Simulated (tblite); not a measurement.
# C2H8O2Si2: dissociation calculation

C2H8O2Si2, computed with GFN1-xTB, U-SCC (tblite 0.8.0).

The geometry comes from this level: GFN2-xTB.

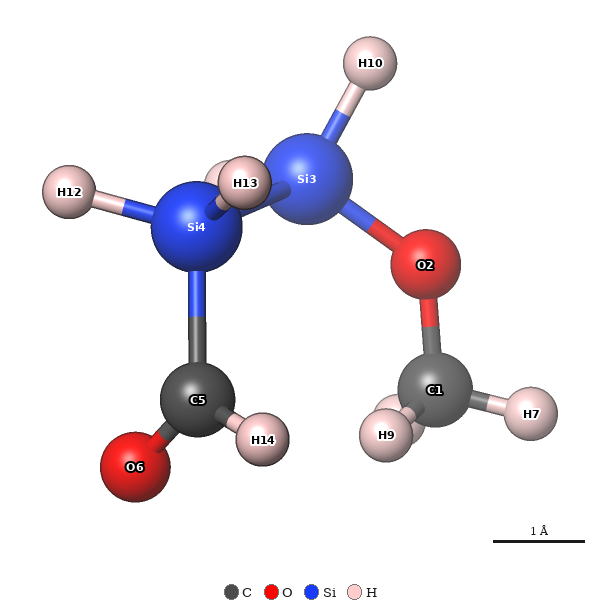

Fig. 1: The structure as given in the input (ball-and-stick view, seen at a tilt; atoms are numbered from 1 in the order of the input).

### Input (calc.py)
```python
import json
import numpy as np
from tblite.interface import Calculator
from tblite.interface import symbols_to_numbers

symbols = list(map(str, np.loadtxt("molecule.xyz", skiprows=2, usecols=0, dtype=str, ndmin=1)))
numbers = np.array(symbols_to_numbers(symbols))
positions = np.loadtxt("molecule.xyz", skiprows=2, usecols=(1, 2, 3), ndmin=2) / 0.5291772

def run(atoms, charge, uhf):
    calc = Calculator("GFN1-xTB", numbers[atoms], positions[atoms], charge=charge, uhf=uhf)
    calc.set("verbosity", 0)
    calc.add("spin-polarization", 1.0)
    return calc.singlepoint()

res = run(list(range(len(numbers))), 0, 0)
a, b = [0, 1, 2, 3, 4, 5, 6, 7, 8, 9, 10, 12, 13], [11]  # atoms on either side of the bond
channels = [[0, 1, 0, 1], [1, 0, -1, 0]]  # charge and unpaired electrons of a, then of b
print(f"whole molecule: E = {res.get('energy'):.8f} Eh")
print("fragment a:", " ".join(symbols[i] for i in a), "  fragment b:", " ".join(symbols[i] for i in b))
de = []
for qa, na, qb, nb in channels:
    ea, eb = run(a, qa, na).get("energy"), run(b, qb, nb).get("energy")
    de.append(float(ea + eb - res.get("energy")))
    print(f"a({qa:+d}, {na}) + b({qb:+d}, {nb}): E(a) = {ea:.6f}, E(b) = {eb:.6f} Eh, snapping energy {de[-1] * 2625.4996:.3f} kJ/mol")
out = {k: np.asarray(res.get(k)).tolist() for k in ("energy", "gradient", "charges", "dipole", "orbital-energies", "orbital-occupations")}
out.update(symbols=symbols, positions=(positions * 0.529177210903).tolist(), snap=de)
json.dump(out, open("results.json", "w"))
```

### File molecule.xyz
```
14
start geometry
C     -0.524640    -1.745370     0.955060
O      0.716410    -1.131740     1.105620
Si     1.572340    -0.226420     0.064970
Si     0.398740     1.665650    -0.597230
C     -1.443440     1.179520    -0.823600
O     -1.861710     0.577480    -1.783660
H     -0.827690    -2.139970     1.925710
H     -0.465730    -2.566260     0.236590
H     -1.279060    -1.033710     0.605820
H      2.711690     0.033430     0.935770
H      1.977510    -1.024800    -1.102890
H      0.830780     2.208580    -1.885980
H      0.346630     2.779360     0.362030
H     -2.151830     1.424260     0.001800
```

Machine: 1 thread of Intel Xeon @ 2.50GHz (Skylake/Cascade Lake), 189 GiB of memory available, shared host.

Run as:
```bash
python calc.py
```

### Output
```
whole molecule: E = -21.66939442 Eh
fragment a: C O Si Si C O H H H H H H H   fragment b: H
a(+0, 1) + b(+0, 1): E(a) = -21.064411, E(b) = -0.437242 Eh, snapping energy 440.405 kJ/mol
a(+1, 0) + b(-1, 0): E(a) = -20.628605, E(b) = -0.567809 Eh, snapping energy 1241.808 kJ/mol
```

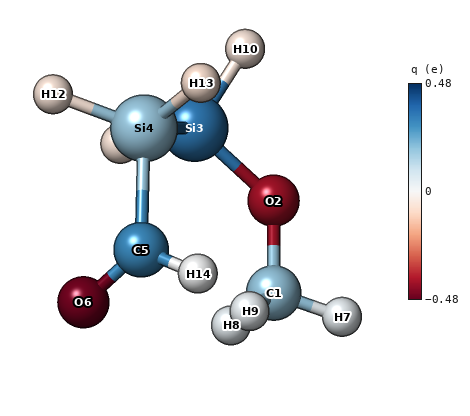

Fig. 2: Mulliken charges, as the colour of each atom (ball-and-stick view, seen at a tilt; atoms are numbered from 1 in the order of the input). By element: C +0.18 to +0.30, O −0.46 to −0.40, Si +0.17 to +0.34 and H −0.07 to +0.04 e.

### Results in brief

```tsv
quantity	value
outcome	converged
total energy	−21.669394 hartree
basis functions	50
largest force	1.301 eV/Å
HOMO	−10.98 eV
LUMO	−8.67 eV
dipole moment	2.23 D
wall time	0.53 s
peak memory	0.069 GiB
```
